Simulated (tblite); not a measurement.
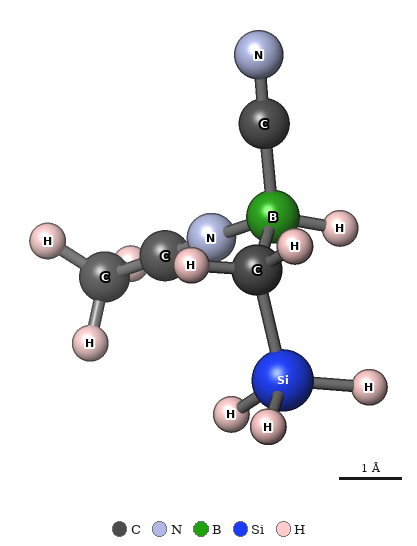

**Figure 1.** The starting structure (ball-and-stick view, seen at a tilt).

# C4H9BN2Si: geometry relaxation

The run: geometry relaxation of C4H9BN2Si. Method and program: GFN2-xTB geometry optimisation, gas phase (tblite 0.8.0).

It belongs to a series of runs on one base structure; here: constitutional isomer.

The input
```
{"job": {"kind": "relax", "xc": "GFN2-xTB", "basis": "xTB"}, "charge": 0, "multiplicity": 1}
C      2.935400     0.969400     0.947600
C      1.760000     0.222500     0.470100
N      0.853600    -0.381200     0.112500
B     -0.342800    -1.131100    -0.377700
C     -0.256100    -2.594400     0.159300
N     -0.194900    -3.680900     0.538900
C     -1.693800    -0.445000     0.161200
Si    -1.982500     1.208700    -0.664400
H      2.681000     2.049100     0.985300
H      3.204400     0.623000     1.967900
H      3.773400     0.810600     0.251500
H     -0.343000    -1.165700    -1.559700
H     -2.567200    -1.104700    -0.042300
H     -1.627300    -0.291600     1.259800
H     -0.873200     2.120300    -0.371400
H     -2.096400     1.010600    -2.110200
H     -3.237500     1.792200    -0.158400
```

The first line tells a small driver script what to run in tblite; the rest is the geometry in Å.

Run on 1 CPU thread, shared host.

Launch command:
```bash
OMP_NUM_THREADS=1 python <driver script> task.json out
```

What the program printed
```
step      E/eV     max force
  0    -595.39813    1.752
  1    -595.40637    3.361
  2    -595.48024    0.519
  3    -595.49034    0.879
  4    -595.50698    0.635
  5    -595.51836    0.248
  6    -595.52863    0.263
  7    -595.53272    0.180
  8    -595.53633    0.118
  9    -595.53925    0.165
 10    -595.54188    0.139
 11    -595.54371    0.100
 12    -595.54494    0.081
 13    -595.54599    0.128
 14    -595.54729    0.140
 15    -595.54879    0.176
 16    -595.55015    0.135
 17    -595.55106    0.064
 18    -595.55168    0.061
 19    -595.55230    0.096
 20    -595.55302    0.118
 21    -595.55375    0.093
 22    -595.55442    0.066
 23    -595.55502    0.067
 24    -595.55558    0.091
 25    -595.55612    0.091
 26    -595.55656    0.059
 27    -595.55694    0.056
 28    -595.55738    0.075
 29    -595.55791    0.103
 30    -595.55844    0.094
 31    -595.55884    0.052
 32    -595.55912    0.033
 33    -595.55938    0.054
 34    -595.55968    0.071
 35    -595.56002    0.063
 36    -595.56037    0.042
 37    -595.56075    0.043
 38    -595.56117    0.064
 39    -595.56162    0.076
 40    -595.56203    0.057
 41    -595.56233    0.053
 42    -595.56256    0.044
 43    -595.56273    0.039
 44    -595.56289    0.037
 45    -595.56307    0.037
 46    -595.56327    0.040
 47    -595.56346    0.042
 48    -595.56359    0.035
 49    -595.56367    0.022
 50    -595.56375    0.024
 51    -595.56382    0.025
 52    -595.56388    0.021
 53    -595.56391    0.025
 54    -595.56394    0.013
 55    -595.56397    0.015
 56    -595.56403    0.031
 57    -595.56410    0.034
 58    -595.56415    0.021
 59    -595.56419    0.012
 60    -595.56423    0.022
 61    -595.56426    0.034
 62    -595.56430    0.030
 63    -595.56433    0.014
 64    -595.56435    0.015
 65    -595.56438    0.022
 66    -595.56442    0.035
 67    -595.56446    0.032
 68    -595.56450    0.022
 69    -595.56452    0.012
 70    -595.56456    0.028
 71    -595.56460    0.047
 72    -595.56466    0.048
 73    -595.56469    0.027
 74    -595.56471    0.008
```

Trajectory as extended XYZ (Å, eV, eV/Å), 6 of the 75 frames kept, from step=0 to step=74
```
17
Properties=species:S:1:pos:R:3:forces:R:3 step=0 energy=-595.39813
C     2.9354    0.9694    0.9476   -0.9500  -0.3300  -0.1370
C     1.7600    0.2225    0.4701    1.4140   0.8140   0.6390
N     0.8536   -0.3812    0.1125   -0.6250  -0.4280  -0.3590
B    -0.3428   -1.1311   -0.3777    0.3120  -0.5770   0.0000
C    -0.2561   -2.5944    0.1593    0.4120  -0.4200   0.3180
N    -0.1949   -3.6809    0.5389   -0.1130   0.5600  -0.2010
C    -1.6938   -0.4450    0.1612   -0.5600   0.0880   0.7980
Si   -1.9825    1.2087   -0.6644   -0.5220   0.2730  -0.1210
H     2.6810    2.0491    0.9853    0.1480  -0.6200  -0.0350
H     3.2044    0.6230    1.9679   -0.1520   0.1620  -0.6570
H     3.7734    0.8106    0.2515   -0.3140   0.0330   0.3020
H    -0.3430   -1.1657   -1.5597    0.3510   0.0780  -0.2530
H    -2.5672   -1.1047   -0.0423    0.6120   0.3330   0.2690
H    -1.6273   -0.2916    1.2598   -0.2470  -0.2370  -0.4640
H    -0.8732    2.1203   -0.3714    0.0940   0.1190  -0.0030
H    -2.0964    1.0106   -2.1102    0.0230   0.1070  -0.0410
H    -3.2375    1.7922   -0.1584    0.1170   0.0450  -0.0540
17
Properties=species:S:1:pos:R:3:forces:R:3 step=15 energy=-595.54879
C     2.8809    0.9398    0.9336    0.0640   0.0240   0.0140
C     1.7540    0.1989    0.4771   -0.0520  -0.0430  -0.0060
N     0.8535   -0.4062    0.0985    0.0350   0.0000   0.0090
B    -0.3120   -1.1545   -0.3861   -0.1070  -0.1350  -0.0340
C    -0.1988   -2.5988    0.1866    0.0450   0.0580  -0.0040
N    -0.1684   -3.6772    0.5773    0.0120  -0.0220   0.0400
C    -1.6760   -0.4266    0.1743    0.0070   0.0420  -0.0500
Si   -2.0178    1.2365   -0.6556   -0.0280  -0.0130  -0.0040
H     2.6365    2.0005    0.9685   -0.0150   0.0450  -0.0030
H     3.1623    0.6046    1.9309    0.0190  -0.0140   0.0450
H     3.7194    0.7865    0.2541    0.0180   0.0040  -0.0060
H    -0.2301   -1.1707   -1.5752   -0.0030  -0.0120  -0.0370
H    -2.5111   -1.1039   -0.0165    0.0070   0.0340   0.0050
H    -1.6275   -0.3070    1.2587    0.0030  -0.0100   0.0130
H    -0.9052    2.1636   -0.3859    0.0270   0.0350   0.0300
H    -2.1137    1.0730   -2.1058   -0.0180   0.0110  -0.0520
H    -3.2529    1.8535   -0.1646   -0.0140  -0.0040   0.0370
17
Properties=species:S:1:pos:R:3:forces:R:3 step=30 energy=-595.55844
C     2.8654    0.9250    0.9418   -0.0110  -0.0130  -0.0030
C     1.7509    0.1667    0.4739   -0.0320   0.0010  -0.0380
N     0.8627   -0.4319    0.0570   -0.0150   0.0140   0.0020
B    -0.3186   -1.1820   -0.4182    0.0940   0.0010   0.0090
C    -0.1787   -2.5991    0.2153   -0.0140   0.0000  -0.0150
N    -0.1059   -3.6532    0.6634    0.0020   0.0160   0.0200
C    -1.6598   -0.4143    0.1375   -0.0040  -0.0070  -0.0020
Si   -2.0177    1.2602   -0.6594   -0.0050   0.0160   0.0010
H     2.5997    1.9820    0.9723    0.0050   0.0070  -0.0110
H     3.1501    0.6002    1.9422   -0.0120  -0.0280   0.0120
H     3.7083    0.7817    0.2650    0.0160   0.0200   0.0090
H    -0.2315   -1.2321   -1.6064   -0.0260  -0.0100   0.0090
H    -2.5120   -1.0717   -0.0420   -0.0060  -0.0190   0.0080
H    -1.5986   -0.2930    1.2220   -0.0050  -0.0290   0.0110
H    -0.9181    2.1988   -0.3694    0.0150   0.0070  -0.0030
H    -2.1504    1.1444   -2.1122    0.0090   0.0050  -0.0200
H    -3.2530    1.8305   -0.1129   -0.0120   0.0170   0.0120
17
Properties=species:S:1:pos:R:3:forces:R:3 step=44 energy=-595.56289
C     2.8533    0.9196    0.9389   -0.0040  -0.0010   0.0060
C     1.7519    0.1762    0.4184    0.0050   0.0140   0.0100
N     0.8661   -0.4215   -0.0045   -0.0030   0.0050  -0.0040
B    -0.3134   -1.1927   -0.4418   -0.0220   0.0300   0.0000
C    -0.1590   -2.5823    0.2451    0.0050  -0.0240  -0.0030
N    -0.0822   -3.6116    0.7472    0.0040   0.0170   0.0050
C    -1.6549   -0.4241    0.1211   -0.0070   0.0200  -0.0090
Si   -2.0122    1.2665   -0.6482    0.0080   0.0160  -0.0010
H     2.5916    1.9770    0.9909   -0.0050  -0.0040  -0.0080
H     3.0952    0.5616    1.9401   -0.0020  -0.0060   0.0000
H     3.7249    0.7963    0.2954   -0.0110  -0.0040  -0.0080
H    -0.2635   -1.2803   -1.6282    0.0070  -0.0110  -0.0030
H    -2.5081   -1.0782   -0.0709    0.0160   0.0010   0.0070
H    -1.5967   -0.3222    1.2088   -0.0030  -0.0120  -0.0240
H    -0.9081    2.2037   -0.3627    0.0060  -0.0190   0.0190
H    -2.1525    1.1919   -2.1052   -0.0050  -0.0240   0.0200
H    -3.2394    1.8321   -0.0746    0.0120   0.0010  -0.0090
17
Properties=species:S:1:pos:R:3:forces:R:3 step=59 energy=-595.56419
C     2.8431    0.9169    0.9391    0.0000   0.0050  -0.0050
C     1.7417    0.1825    0.4072   -0.0010  -0.0050   0.0110
N     0.8593   -0.4113   -0.0276    0.0050   0.0000  -0.0040
B    -0.3168   -1.1924   -0.4564   -0.0080  -0.0030   0.0030
C    -0.1475   -2.5694    0.2539   -0.0010  -0.0060  -0.0070
N    -0.0604   -3.5837    0.7840    0.0070   0.0020   0.0000
C    -1.6577   -0.4286    0.1112   -0.0050  -0.0050   0.0020
Si   -2.0057    1.2700   -0.6399    0.0070   0.0010   0.0000
H     2.5855    1.9749    0.9953    0.0010   0.0050   0.0000
H     3.0796    0.5511    1.9390   -0.0060  -0.0030  -0.0100
H     3.7150    0.7924    0.2963    0.0040   0.0020   0.0010
H    -0.2728   -1.2956   -1.6416    0.0060  -0.0010   0.0060
H    -2.5103   -1.0803   -0.0875   -0.0070  -0.0050   0.0010
H    -1.5975   -0.3415    1.1993   -0.0110   0.0030   0.0030
H    -0.8888    2.1864   -0.3418    0.0100   0.0070   0.0020
H    -2.1486    1.1910   -2.0952   -0.0020   0.0050  -0.0030
H    -3.2250    1.8497   -0.0653    0.0010  -0.0020  -0.0010
17
Properties=species:S:1:pos:R:3:forces:R:3 step=74 energy=-595.56471
C     2.8359    0.9192    0.9330    0.0000   0.0000   0.0030
C     1.7330    0.1848    0.4048   -0.0030  -0.0010   0.0010
N     0.8490   -0.4099   -0.0253    0.0020   0.0010  -0.0050
B    -0.3247   -1.1966   -0.4520    0.0030  -0.0060  -0.0010
C    -0.1387   -2.5708    0.2600   -0.0020  -0.0020   0.0040
N    -0.0269   -3.5804    0.7944   -0.0030   0.0020  -0.0050
C    -1.6692   -0.4345    0.1081   -0.0010  -0.0010  -0.0020
Si   -1.9934    1.2721   -0.6365   -0.0010   0.0020   0.0020
H     2.5791    1.9772    0.9923    0.0020   0.0020  -0.0050
H     3.0724    0.5504    1.9315    0.0070   0.0020   0.0030
H     3.7068    0.7943    0.2890   -0.0020   0.0050   0.0010
H    -0.2771   -1.3002   -1.6370    0.0010  -0.0080   0.0000
H    -2.5234   -1.0795   -0.1051   -0.0010  -0.0030  -0.0020
H    -1.6224   -0.3538    1.1973   -0.0030  -0.0010   0.0010
H    -0.8643    2.1724   -0.3316   -0.0020   0.0030   0.0000
H    -2.1363    1.2056   -2.0928    0.0020   0.0010   0.0050
H    -3.2069    1.8617   -0.0602    0.0020   0.0050  -0.0010
```

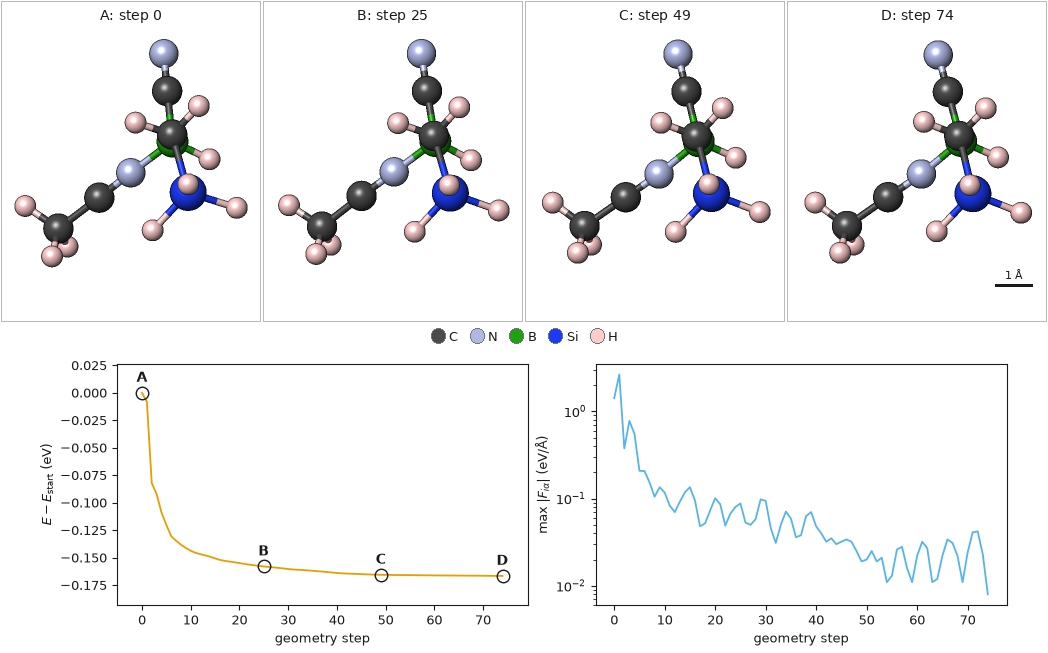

**Figure 2.** Frames of the relaxation (ball-and-stick view, seen at a tilt) above the curves, on which the letters mark them (steps are counted from 0).

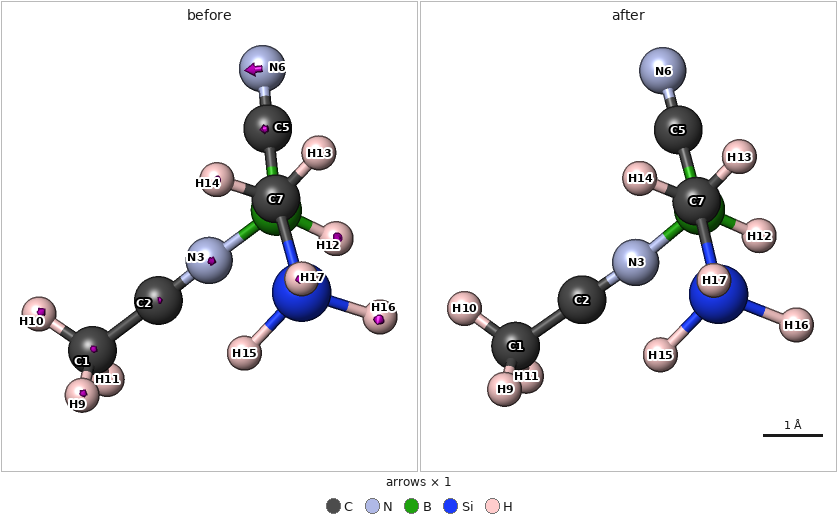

**Figure 3.** Before (left) and after (right) the relaxation, at one scale (ball-and-stick view, seen at a tilt). The pink arrows give the displacements, at true length. N6 moves most after the best rigid fit: 0.32 Å. Largest moves by element: N 0.32 Å, H 0.20 Å, C 0.16 Å, B 0.10 Å, Si 0.07 Å. Among the contacts that change: C1–C2 1.472 → 1.426 Å, B4–C7 1.608 → 1.644 Å, C1–H10 1.111 → 1.090 Å, C7–Si8 1.871 → 1.890 Å. Among the angles that change: N3–B4–C5 108.2° → 104.1°, B4–C7–Si8 111.0° → 115.1°, C7–B4–H12 110.3° → 114.3°. Over 74 geometry steps the energy falls by 0.167 eV. Largest force component: 1.4 eV/Å at the start, 0.008 eV/Å at the end. (Atoms are counted from 1 in the order of the input.)

Results in brief

```csv
quantity,value
outcome,converged
total energy,−595.5647 eV
wall time,0.53 s
peak memory,0.18 GiB
```

Hardware: one thread of Arm Neoverse V1. The machine was shared with other jobs.
